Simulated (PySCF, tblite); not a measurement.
# MnCl₃ (quintet): changes of charge, part 2 of 3

tblite 0.8.0 and PySCF 2.14.0. Atoms count from 0.

### 11 Single point (MnCl3+ (quartet)): PBE0-D3(BJ)/ma-def2-SVP

Geometry: BP86-D3(BJ)/def2-SVP.

What the job is given:

```
{"job": {"kind": "sp", "xc": "PBE0", "basis": "ma-def2-SVP", "d3": "d3bj", "grid": 2}, "charge": 1, "multiplicity": 4}
Mn     0.004894     0.004051    -0.023272
Cl     2.066414    -0.013410    -0.032829
Cl    -0.997885     1.807802     0.006048
Cl    -1.033294    -1.780018    -0.041396
```

Output:

```text
coarse grid: 26400 points
cycle   1  E = -2520.2446398252  dE =  9.089e+00  |g| = 2.990e+00  |ddm| = 2.855e+01
cycle   2  E = -2489.5357570831  dE =  3.071e+01  |g| = 6.369e+00  |ddm| = 3.298e+01
cycle   3  E = -2516.7310881327  dE = -2.720e+01  |g| = 4.454e+00  |ddm| = 1.418e+01
cycle   4  E = -2520.2318072741  dE = -3.501e+00  |g| = 4.203e+00  |ddm| = 3.014e+00
cycle   5  E = -2520.0637279018  dE =  1.681e-01  |g| = 4.136e+00  |ddm| = 2.985e+00
cycle   6  E = -2521.8106290671  dE = -1.747e+00  |g| = 4.106e+00  |ddm| = 2.445e+00
cycle   7  E = -2521.4164351254  dE =  3.942e-01  |g| = 4.143e+00  |ddm| = 1.349e+00
cycle   8  E = -2521.5518511909  dE = -1.354e-01  |g| = 4.132e+00  |ddm| = 1.543e+00
cycle   9  E = -2521.8206913987  dE = -2.688e-01  |g| = 4.102e+00  |ddm| = 2.876e-01
cycle  10  E = -2461.0547436041  dE =  6.077e+01  |g| = 7.248e+00  |ddm| = 2.258e+01
cycle  11  E = -2529.5019510331  dE = -6.845e+01  |g| = 1.170e+00  |ddm| = 2.245e+01
cycle  12  E = -2529.7560628216  dE = -2.541e-01  |g| = 9.720e-01  |ddm| = 1.513e+00
cycle  13  E = -2530.0855705096  dE = -3.295e-01  |g| = 1.383e-01  |ddm| = 5.222e-01
cycle  14  E = -2530.0929307795  dE = -7.360e-03  |g| = 1.139e-01  |ddm| = 2.875e-01
cycle  15  E = -2530.1015693872  dE = -8.639e-03  |g| = 5.526e-02  |ddm| = 1.525e-01
cycle  16  E = -2530.1050513564  dE = -3.482e-03  |g| = 2.564e-02  |ddm| = 1.074e-01
cycle  17  E = -2530.1063338991  dE = -1.283e-03  |g| = 2.152e-02  |ddm| = 6.729e-02
cycle  18  E = -2530.1071583216  dE = -8.244e-04  |g| = 1.194e-02  |ddm| = 6.865e-02
cycle  19  E = -2530.1074029476  dE = -2.446e-04  |g| = 6.049e-03  |ddm| = 3.904e-02
cycle  20  E = -2530.1074703888  dE = -6.744e-05  |g| = 5.321e-03  |ddm| = 3.555e-02
cycle  21  E = -2530.1074840153  dE = -1.363e-05  |g| = 8.686e-04  |ddm| = 8.492e-03
cycle  22  E = -2530.1074850340  dE = -1.019e-06  |g| = 1.899e-04  |ddm| = 3.411e-03
final grid: 48496 points
cycle  23  E = -2530.1074268123  dE = -6.809e-08  |g| = 2.731e-04  |ddm| = 9.431e-04
cycle  24  E = -2530.1074264917  dE =  3.205e-07  |g| = 8.523e-04  |ddm| = 1.324e-03
cycle  25  E = -2530.1074268690  dE = -3.773e-07  |g| = 2.066e-04  |ddm| = 8.973e-04
cycle  26  E = -2530.1074268914  dE = -2.236e-08  |g| = 6.416e-05  |ddm| = 2.527e-04
cycle  27  E = -2530.1074269000  dE = -8.622e-09  |g| = 3.512e-05  |ddm| = 2.291e-04
converged SCF energy = -2530.1074269000
```

It took 87 s on 1 thread of Arm Neoverse V1, shared host.

### 12 Single point (MnCl3 (quintet)): PBE0-D3(BJ)/ma-def2-SVP in acetonitrile

Geometry: BP86-D3(BJ)/def2-SVP.

What the job is given:

```
{"job": {"kind": "sp", "xc": "PBE0", "basis": "ma-def2-SVP", "d3": "d3bj", "grid": 2, "solvent": "acetonitrile"}, "charge": 0, "multiplicity": 5}
Mn    -0.152147     0.005335    -0.012313
Cl     1.978714    -0.013689    -0.008667
Cl    -0.895623     2.018406    -0.012155
Cl    -0.911205    -2.001331    -0.012618
```

Output:

```text
final grid: 48496 points
cycle   1  E = -2530.5130710499  dE =  5.152e-04  |g| = 4.740e-02  |ddm| = 1.452e-01
cycle   2  E = -2530.5035757867  dE =  9.495e-03  |g| = 1.494e-01  |ddm| = 2.036e-01
cycle   3  E = -2530.5142513209  dE = -1.068e-02  |g| = 4.748e-03  |ddm| = 1.401e-01
cycle   4  E = -2530.5142648613  dE = -1.354e-05  |g| = 6.907e-04  |ddm| = 8.756e-03
cycle   5  E = -2530.5142651818  dE = -3.205e-07  |g| = 1.249e-04  |ddm| = 1.342e-03
cycle   6  E = -2530.5142652080  dE = -2.617e-08  |g| = 6.217e-05  |ddm| = 3.952e-04
cycle   7  E = -2530.5142652180  dE = -1.003e-08  |g| = 3.473e-05  |ddm| = 3.272e-04
cycle   8  E = -2530.5142652198  dE = -1.803e-09  |g| = 1.685e-05  |ddm| = 1.219e-04
converged SCF energy = -2530.5142652198
```

Run time: 3.4 s. Hardware: 1 thread of Arm Neoverse V1, shared host.

### 13 Single point (MnCl₃+ (quartet)): PBE0-D3(BJ)/ma-def2-SVP in acetonitrile

Geometry: BP86-D3(BJ)/def2-SVP.

What the job is given:

```
{"job": {"kind": "sp", "xc": "PBE0", "basis": "ma-def2-SVP", "d3": "d3bj", "grid": 2, "solvent": "acetonitrile"}, "charge": 1, "multiplicity": 4}
Mn     0.004894     0.004051    -0.023272
Cl     2.066414    -0.013410    -0.032829
Cl    -0.997885     1.807802     0.006048
Cl    -1.033294    -1.780018    -0.041396
```

Output:

```text
final grid: 48496 points
cycle   1  E = -2530.1927370833  dE =  2.639e-03  |g| = 8.725e-02  |ddm| = 1.542e-01
cycle   2  E = -2530.1220205752  dE =  7.072e-02  |g| = 4.224e-01  |ddm| = 3.970e-01
cycle   3  E = -2530.1961853422  dE = -7.416e-02  |g| = 1.693e-02  |ddm| = 2.963e-01
cycle   4  E = -2530.1963304962  dE = -1.452e-04  |g| = 2.655e-03  |ddm| = 2.104e-02
cycle   5  E = -2530.1963342743  dE = -3.778e-06  |g| = 6.423e-04  |ddm| = 3.083e-03
cycle   6  E = -2530.1963347786  dE = -5.043e-07  |g| = 3.133e-04  |ddm| = 1.318e-03
cycle   7  E = -2530.1963354013  dE = -6.226e-07  |g| = 1.002e-04  |ddm| = 2.583e-03
cycle   8  E = -2530.1963354893  dE = -8.803e-08  |g| = 2.819e-05  |ddm| = 1.374e-03
cycle   9  E = -2530.1963354900  dE = -7.662e-10  |g| = 6.438e-06  |ddm| = 5.925e-05
converged SCF energy = -2530.1963354900
```

It took 3.7 s on 1 thread of Arm Neoverse V1, shared host.

### 14 Single point (MnCl3 (quintet)): PBE0-D3(BJ)/ma-def2-SVP in dichloromethane

Geometry: BP86-D3(BJ)/def2-SVP.

What the job is given:

```
{"job": {"kind": "sp", "xc": "PBE0", "basis": "ma-def2-SVP", "d3": "d3bj", "grid": 2, "solvent": "dichloromethane"}, "charge": 0, "multiplicity": 5}
Mn    -0.152147     0.005335    -0.012313
Cl     1.978714    -0.013689    -0.008667
Cl    -0.895623     2.018406    -0.012155
Cl    -0.911205    -2.001331    -0.012618
```

Output:

```text
final grid: 48496 points
cycle   1  E = -2530.5124844411  dE =  4.338e-04  |g| = 4.213e-02  |ddm| = 1.271e-01
cycle   2  E = -2530.5049360849  dE =  7.548e-03  |g| = 1.330e-01  |ddm| = 1.825e-01
cycle   3  E = -2530.5134163994  dE = -8.480e-03  |g| = 4.262e-03  |ddm| = 1.256e-01
cycle   4  E = -2530.5134272471  dE = -1.085e-05  |g| = 6.116e-04  |ddm| = 7.853e-03
cycle   5  E = -2530.5134274852  dE = -2.382e-07  |g| = 1.081e-04  |ddm| = 1.094e-03
cycle   6  E = -2530.5134275024  dE = -1.715e-08  |g| = 5.526e-05  |ddm| = 3.087e-04
cycle   7  E = -2530.5134275095  dE = -7.155e-09  |g| = 3.144e-05  |ddm| = 2.740e-04
converged SCF energy = -2530.5134275095
```

Wall time 3 s (1 thread of Arm Neoverse V1, shared host).

### 15 Single point (MnCl₃+ (quartet)): PBE0-D3(BJ)/ma-def2-SVP in dichloromethane

Geometry: BP86-D3(BJ)/def2-SVP.

What the job is given:

```
{"job": {"kind": "sp", "xc": "PBE0", "basis": "ma-def2-SVP", "d3": "d3bj", "grid": 2, "solvent": "dichloromethane"}, "charge": 1, "multiplicity": 4}
Mn     0.004894     0.004051    -0.023272
Cl     2.066414    -0.013410    -0.032829
Cl    -0.997885     1.807802     0.006048
Cl    -1.033294    -1.780018    -0.041396
```

Output:

```text
final grid: 48496 points
cycle   1  E = -2530.1855408279  dE =  2.113e-03  |g| = 7.772e-02  |ddm| = 1.361e-01
cycle   2  E = -2530.1298769948  dE =  5.566e-02  |g| = 3.739e-01  |ddm| = 3.546e-01
cycle   3  E = -2530.1882822623  dE = -5.841e-02  |g| = 1.422e-02  |ddm| = 2.649e-01
cycle   4  E = -2530.1883855335  dE = -1.033e-04  |g| = 2.323e-03  |ddm| = 1.818e-02
cycle   5  E = -2530.1883883607  dE = -2.827e-06  |g| = 5.567e-04  |ddm| = 2.645e-03
cycle   6  E = -2530.1883887181  dE = -3.574e-07  |g| = 2.624e-04  |ddm| = 1.105e-03
cycle   7  E = -2530.1883891524  dE = -4.343e-07  |g| = 8.102e-05  |ddm| = 2.194e-03
cycle   8  E = -2530.1883892082  dE = -5.581e-08  |g| = 2.136e-05  |ddm| = 1.091e-03
cycle   9  E = -2530.1883892087  dE = -4.870e-10  |g| = 4.667e-06  |ddm| = 5.012e-05
converged SCF energy = -2530.1883892087
```

Wall time 3.7 s (1 thread of Arm Neoverse V1, shared host).

### 16 Single point (MnCl3+ (sextet)): PBE0-D3(BJ)/ma-def2-SVP

Geometry: BP86-D3(BJ)/def2-SVP, that of another charge or spin state.

What the job is given:

```
{"job": {"kind": "sp", "xc": "PBE0", "basis": "ma-def2-SVP", "d3": "d3bj", "grid": 2}, "charge": 1, "multiplicity": 6}
Mn    -0.152147     0.005335    -0.012313
Cl     1.978714    -0.013689    -0.008667
Cl    -0.895623     2.018406    -0.012155
Cl    -0.911205    -2.001331    -0.012618
```

Output:

```text
coarse grid: 26400 points
cycle   1  E = -2519.4785471331  dE =  9.750e+00  |g| = 2.970e+00  |ddm| = 2.949e+01
cycle   2  E = -2489.5522873860  dE =  2.993e+01  |g| = 6.262e+00  |ddm| = 3.225e+01
cycle   3  E = -2516.7512809312  dE = -2.720e+01  |g| = 4.405e+00  |ddm| = 1.269e+01
cycle   4  E = -2519.5529287463  dE = -2.802e+00  |g| = 4.196e+00  |ddm| = 3.212e+00
cycle   5  E = -2520.1254329282  dE = -5.725e-01  |g| = 4.124e+00  |ddm| = 2.910e+00
cycle   6  E = -2520.7090562149  dE = -5.836e-01  |g| = 4.118e+00  |ddm| = 1.363e+00
cycle   7  E = -2520.6854644596  dE =  2.359e-02  |g| = 4.124e+00  |ddm| = 1.628e-01
cycle   8  E = -2520.5902649572  dE =  9.520e-02  |g| = 4.128e+00  |ddm| = 4.404e-01
cycle   9  E = -2520.5754853102  dE =  1.478e-02  |g| = 4.130e+00  |ddm| = 1.882e-01
cycle  10  E = -2461.5901009508  dE =  5.899e+01  |g| = 6.835e+00  |ddm| = 1.493e+01
cycle  11  E = -2525.5217550411  dE = -6.393e+01  |g| = 3.221e+00  |ddm| = 1.482e+01
cycle  12  E = -2527.4967824098  dE = -1.975e+00  |g| = 2.492e+00  |ddm| = 1.131e+00
cycle  13  E = -2529.4457609837  dE = -1.949e+00  |g| = 1.000e+00  |ddm| = 2.202e+00
cycle  14  E = -2529.6352582257  dE = -1.895e-01  |g| = 7.433e-01  |ddm| = 2.053e+00
cycle  15  E = -2529.9600724856  dE = -3.248e-01  |g| = 3.350e-01  |ddm| = 1.342e+00
cycle  16  E = -2529.9790912563  dE = -1.902e-02  |g| = 3.192e-01  |ddm| = 1.090e+00
cycle  17  E = -2530.0548042326  dE = -7.571e-02  |g| = 1.306e-01  |ddm| = 3.463e-01
cycle  18  E = -2530.0712165624  dE = -1.641e-02  |g| = 7.228e-02  |ddm| = 2.588e-01
cycle  19  E = -2530.0766553494  dE = -5.439e-03  |g| = 3.203e-02  |ddm| = 1.678e-01
cycle  20  E = -2530.0789785267  dE = -2.323e-03  |g| = 3.001e-02  |ddm| = 1.362e-01
cycle  21  E = -2530.0804085047  dE = -1.430e-03  |g| = 2.027e-02  |ddm| = 8.253e-02
cycle  22  E = -2530.0822820644  dE = -1.874e-03  |g| = 9.390e-03  |ddm| = 1.599e-01
cycle  23  E = -2530.0831651553  dE = -8.831e-04  |g| = 6.100e-03  |ddm| = 1.176e-01
cycle  24  E = -2530.0836898279  dE = -5.247e-04  |g| = 5.477e-03  |ddm| = 9.881e-02
cycle  25  E = -2530.0839059131  dE = -2.161e-04  |g| = 5.068e-03  |ddm| = 5.612e-02
cycle  26  E = -2530.0840958653  dE = -1.900e-04  |g| = 3.326e-03  |ddm| = 6.447e-02
cycle  27  E = -2530.0842258796  dE = -1.300e-04  |g| = 2.043e-03  |ddm| = 5.007e-02
cycle  28  E = -2530.0843014923  dE = -7.561e-05  |g| = 3.054e-03  |ddm| = 3.750e-02
cycle  29  E = -2530.0843351662  dE = -3.367e-05  |g| = 2.659e-03  |ddm| = 1.848e-02
cycle  30  E = -2530.0843949438  dE = -5.978e-05  |g| = 2.610e-03  |ddm| = 3.950e-02
final grid: 48496 points
cycle  31  E = -2530.0843301167  dE =  1.638e-05  |g| = 7.004e-03  |ddm| = 1.257e-02
cycle  32  E = -2530.0840062949  dE =  3.238e-04  |g| = 2.485e-02  |ddm| = 3.937e-02
cycle  33  E = -2530.0843705258  dE = -3.642e-04  |g| = 1.305e-03  |ddm| = 2.814e-02
cycle  34  E = -2530.0843740322  dE = -3.506e-06  |g| = 1.263e-03  |ddm| = 3.529e-03
cycle  35  E = -2530.0843933034  dE = -1.927e-05  |g| = 1.013e-03  |ddm| = 2.218e-02
cycle  36  E = -2530.0844054929  dE = -1.219e-05  |g| = 9.038e-04  |ddm| = 2.423e-02
cycle  37  E = -2530.0844068910  dE = -1.398e-06  |g| = 7.052e-04  |ddm| = 4.849e-03
cycle  38  E = -2530.0844087162  dE = -1.825e-06  |g| = 2.870e-04  |ddm| = 7.984e-03
cycle  39  E = -2530.0844092804  dE = -5.643e-07  |g| = 1.592e-04  |ddm| = 4.430e-03
cycle  40  E = -2530.0844094441  dE = -1.637e-07  |g| = 6.727e-05  |ddm| = 2.745e-03
cycle  41  E = -2530.0844094793  dE = -3.523e-08  |g| = 3.032e-05  |ddm| = 1.783e-03
cycle  42  E = -2530.0844094846  dE = -5.217e-09  |g| = 3.920e-05  |ddm| = 2.958e-04
converged SCF energy = -2530.0844094846
```

Wall time 93 s (1 thread of Arm Neoverse V1, shared host).

### 17 Optimising the geometry with GFN2-xTB

This step treats MnCl3+ (sextet).

What the job is given:

```
{"job": {"kind": "relax", "xc": "GFN2-xTB", "basis": "xTB"}, "charge": 1, "multiplicity": 6}
Mn    -0.135900    -0.000800    -0.017600
Cl     1.968000    -0.005000    -0.031700
Cl    -0.878200     2.010800    -0.009000
Cl    -0.913700    -1.986700    -0.033200
```

Output:

```text
step      E/eV     max force
  0    -434.61964    1.260
  1    -434.67495    1.143
  2    -434.78457    1.235
  3    -434.84906    0.299
  4    -434.85794    0.210
  5    -434.86086    0.226
  6    -434.86577    0.297
  7    -434.87865    0.415
  8    -434.89455    0.376
  9    -434.90160    0.321
 10    -434.90480    0.169
 11    -434.90575    0.022
 12    -434.90577    0.012
 13    -434.90578    0.009
 14    -434.92749    0.385
 15    -434.93204    0.261
 16    -434.93720    0.124
 17    -434.93773    0.110
 18    -434.93958    0.162
 19    -434.94032    0.186
 20    -434.94690    0.288
 21    -434.95301    0.360
 22    -434.95870    0.357
 23    -434.96274    0.214
 24    -434.96439    0.062
 25    -434.96458    0.042
 26    -434.96469    0.043
 27    -434.96484    0.065
 28    -434.96511    0.085
 29    -434.96542    0.070
 30    -434.96560    0.034
 31    -434.96565    0.010
 32    -434.96566    0.001
```

Relaxation path:

```csv
step,energy from step 0 (eV),largest force (eV/Å)
0,0.0000,1.2602
1,-0.0553,1.1431
2,-0.1649,1.2346
3,-0.2294,0.2989
4,-0.2383,0.2104
5,-0.2412,0.2262
6,-0.2461,0.2966
7,-0.2590,0.4150
8,-0.2749,0.3763
9,-0.2820,0.3206
10,-0.2852,0.1691
11,-0.2861,0.0225
12,-0.2861,0.0120
13,-0.2861,0.0095
14,-0.3078,0.3852
15,-0.3124,0.2612
16,-0.3176,0.1239
17,-0.3181,0.1098
18,-0.3199,0.1615
19,-0.3207,0.1860
20,-0.3273,0.2878
21,-0.3334,0.3603
22,-0.3391,0.3572
23,-0.3431,0.2142
24,-0.3447,0.0621
25,-0.3449,0.0421
26,-0.3451,0.0427
27,-0.3452,0.0653
28,-0.3455,0.0846
29,-0.3458,0.0703
30,-0.3460,0.0335
31,-0.3460,0.0098
32,-0.3460,0.0014
```

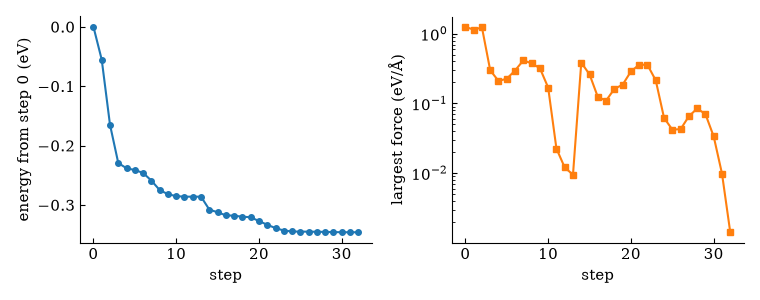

Energy and force, step by step.

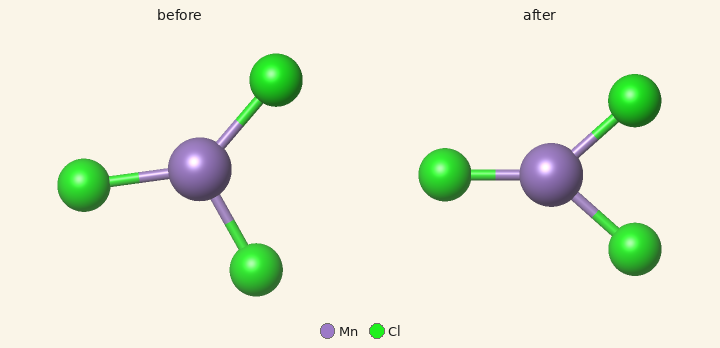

The geometry before (left) and after (right).

Close pairs (by a distance rule), those that changed most:

```csv
bond,before (Å),after (Å),change (Å)
Mn0–Cl3,2.133,1.936,-0.197
Mn0–Cl2,2.144,2.042,-0.103
Mn0–Cl1,2.104,2.042,-0.062
```

The next job starts from the end point, and lists it.

### 18 Harmonic vibrations with GFN2-xTB

What the job is given:

```
{"job": {"kind": "ir", "xc": "GFN2-xTB", "basis": "xTB"}, "charge": 1, "multiplicity": 6}
Mn    -0.125750    -0.221702    -0.023721
Cl     1.804767     0.442873    -0.027432
Cl    -0.565961     1.771838    -0.009773
Cl    -1.073843    -1.909750    -0.030177
```

Output:

```text
mode    cm-1     km/mol
  1      54.1      8.49
  2     108.4      3.29
  3     138.4      4.20
  4     355.3      1.47
  5     374.0      0.82
  6     472.0     13.78
ZPE 8.985  H(298)-E 27.159  G(298)-E -77.247 kJ/mol  S 350.18 J/(mol K)
```

Which atoms move in the most intense modes:

```csv
cm⁻¹,km/mol,atoms
54,8.5,"Cl3 38 %, Mn0 26 %, Cl2 18 %, Cl1 18 %"
108,3.3,"Mn0 64 %, Cl3 20 %"
138,4.2,"Cl1 43 %, Cl2 43 %"
355,1.5,"Cl3 37 %, Cl1 31 %, Cl2 30 %"
374,0.8,"Mn0 39 %, Cl2 31 %, Cl1 30 %"
472,13.8,"Mn0 53 %, Cl3 36 %"
```

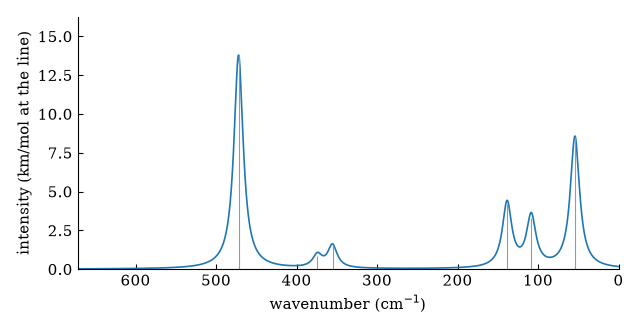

The infrared spectrum from these modes, unscaled. Lines are broadened to a width of 14 cm⁻¹ (Lorentzian).

### 19 Geometry optimisation at BP86-D3(BJ)/def2-SVP

This step treats MnCl3+ (sextet).

What the job is given:

```
{"job": {"xc": "BP86", "basis": "def2-SVP", "d3": "d3bj", "grid": 1, "kind": "geom"}, "charge": 1, "multiplicity": 6}
Mn    -0.125750    -0.221702    -0.023721
Cl     1.804767     0.442873    -0.027432
Cl    -0.565961     1.771838    -0.009773
Cl    -1.073843    -1.909750    -0.030177
```

Output:

```text
step   0  E = -2531.05523148  max force = 0.070836
step   1  E = -2531.07890382  max force = 0.014750
step   2  E = -2531.08187888  max force = 0.005307
step   3  E = -2531.08227559  max force = 0.001978
step   4  E = -2531.08230559  max force = 0.001124
step   5  E = -2531.08230416  max force = 0.001782
step   6  E = -2531.08231210  max force = 0.001940
step   7  E = -2531.08232859  max force = 0.001409
step   8  E = -2531.08233845  max force = 0.001205
step   9  E = -2531.08234424  max force = 0.001090
step  10  E = -2531.08234720  max force = 0.001074
step  11  E = -2531.08234876  max force = 0.001077
step  12  E = -2531.08234954  max force = 0.001080
step  13  E = -2531.08234994  max force = 0.001083
step  14  E = -2531.08235013  max force = 0.001083
step  15  E = -2531.08235026  max force = 0.001085
step  16  E = -2531.08235039  max force = 0.001086
step  17  E = -2531.08235052  max force = 0.001087
step  18  E = -2531.08235065  max force = 0.001087
step  19  E = -2531.08235078  max force = 0.001088
step  20  E = -2531.08235091  max force = 0.001088
step  21  E = -2531.08235104  max force = 0.001089
step  22  E = -2531.08235117  max force = 0.001089
step  23  E = -2531.08235130  max force = 0.001091
step  24  E = -2531.08235143  max force = 0.001091
step  25  E = -2531.08235156  max force = 0.001092
step  26  E = -2531.08235169  max force = 0.001092
step  27  E = -2531.08235182  max force = 0.001093
step  28  E = -2531.08235195  max force = 0.001093
step  29  E = -2531.08235211  max force = 0.001094
step  30  E = -2531.08235224  max force = 0.001094
step  31  E = -2531.08235237  max force = 0.001096
step  32  E = -2531.08235250  max force = 0.001095
step  33  E = -2531.08235263  max force = 0.001097
step  34  E = -2531.08235277  max force = 0.001096
step  35  E = -2531.08235290  max force = 0.001098
step  36  E = -2531.08235303  max force = 0.001097
step  37  E = -2531.08235316  max force = 0.001099
step  38  E = -2531.08235330  max force = 0.001098
step  39  E = -2531.08235343  max force = 0.001100
step  40  E = -2531.08235356  max force = 0.001099
step  41  E = -2531.08235370  max force = 0.001101
step  42  E = -2531.08235383  max force = 0.001100
step  43  E = -2531.08235397  max force = 0.001102
step  44  E = -2531.08235410  max force = 0.001101
step  45  E = -2531.08235423  max force = 0.001103
optimisation not converged
```

Wall time 3.6 min (1 thread of Arm Neoverse V1, shared host).

Along the way: (not every step is listed)

```csv
step,energy from step 0 (eV),largest force component (eV/Å)
0,0.0000,3.6425
1,-0.6442,0.7585
2,-0.7251,0.2729
3,-0.7359,0.1017
4,-0.7367,0.0578
5,-0.7367,0.0916
6,-0.7369,0.0998
7,-0.7373,0.0725
8,-0.7376,0.0620
11,-0.7379,0.0554
14,-0.7379,0.0557
17,-0.7379,0.0559
20,-0.7380,0.0559
23,-0.7380,0.0561
26,-0.7380,0.0562
29,-0.7380,0.0563
32,-0.7380,0.0563
35,-0.7380,0.0565
38,-0.7380,0.0565
40,-0.7380,0.0565
41,-0.7380,0.0566
42,-0.7380,0.0566
43,-0.7380,0.0567
44,-0.7380,0.0566
45,-0.7380,0.0567
```

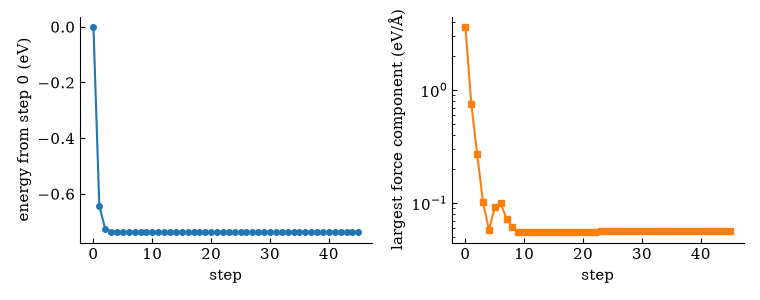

Energy and largest force along the relaxation.

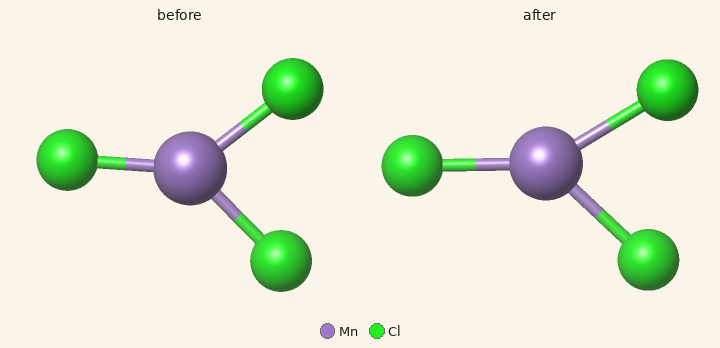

Before and after, at one scale.

Distances of close pairs at the start and the end, largest changes first:

```csv
bond,before (Å),after (Å),change (Å)
Mn0–Cl2,2.042,2.238,+0.196
Mn0–Cl1,2.042,2.214,+0.172
Mn0–Cl3,1.936,2.100,+0.164
```

The next job starts from the end point, and lists it.

The optimisation stopped before it met its thresholds, so this geometry is not quite a stationary point, and what follows inherits that.

```csv
at the end point,value
point group (found at 0.08 Å tolerance),Cs
"rotational constants (GHz, main isotopes)","3.995, 1.414, 1.044"
⟨S²⟩,8.838
```

(Part 2 of 3 ends here.)
